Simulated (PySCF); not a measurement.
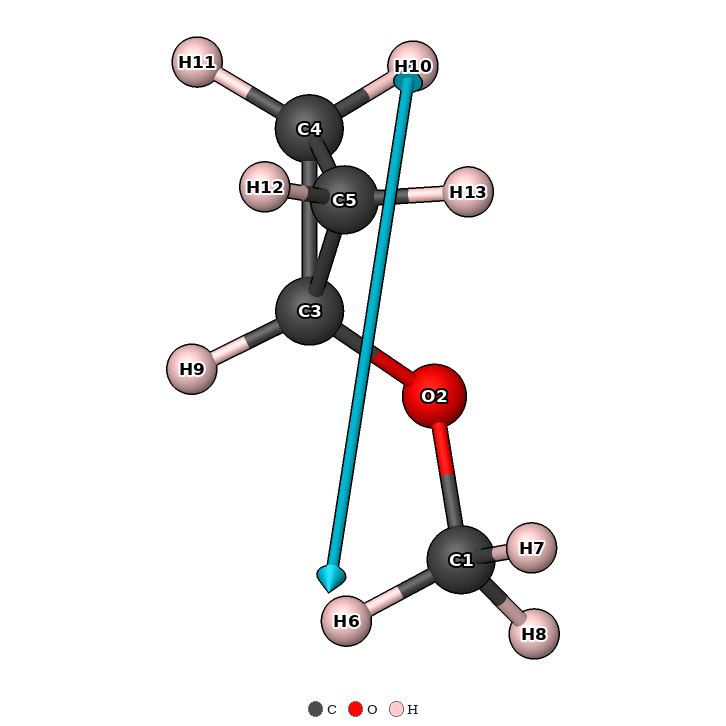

The double arrow shows the direction of the transition dipole to excited singlet state 2 (its length means nothing). Geometry: a frame of a GFN2-xTB molecular-dynamics simulation, not a minimum. Properties computed with TDDFT PBE0/def2-SVPD, vertical, gas phase, core orbitals frozen in the response (PySCF 2.14.0).

Where does the transition lie, and how strong is it?

7.38 eV (168 nm), oscillator strength 0.016, mainly HOMO → LUMO+2 (weight 0.51); transition dipole 0.74 D.

The TDDFT PBE0/def2-SVPD run behind this (13 atoms in its input) took 13 s on one thread of Arm Neoverse V1, with a peak memory of 0.71 GiB. The host was shared with other jobs, which can slow a run.
